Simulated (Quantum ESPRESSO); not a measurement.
# Band gap under strain: 1T-GeF₂ monolayer

Runs of 1T-GeF₂ monolayer, by PBE in Quantum ESPRESSO; each point is a run of its own.

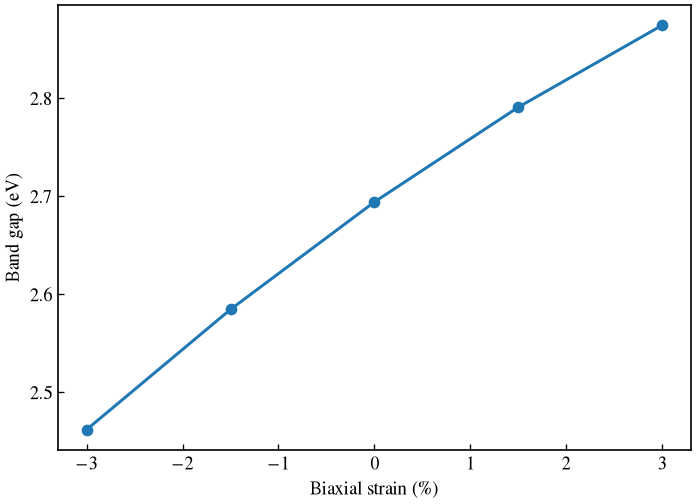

The gap is 2.69 eV in the starting cell, from which the strain counts, 2.46 eV at −3 % and 2.87 eV at +3 %. The gaps are taken between the mesh's k-points, so a finer mesh can make them a little smaller.

| Biaxial strain (%) | Band gap (eV) |
| --- | --- |
| −3 | 2.46 |
| −1.5 | 2.58 |
| 0 | 2.69 |
| 1.5 | 2.79 |
| 3 | 2.87 |

Values given without a source come from calculations.

Measured cost: 7 min on 2 MPI ranks of Arm Neoverse V2, shared host (Quantum ESPRESSO, whole script of 5 runs, PBE, GeF2, k-mesh 18×18×1, cutoff 40 Ry).

[This study's Quantum ESPRESSO runs used version 7.5.]
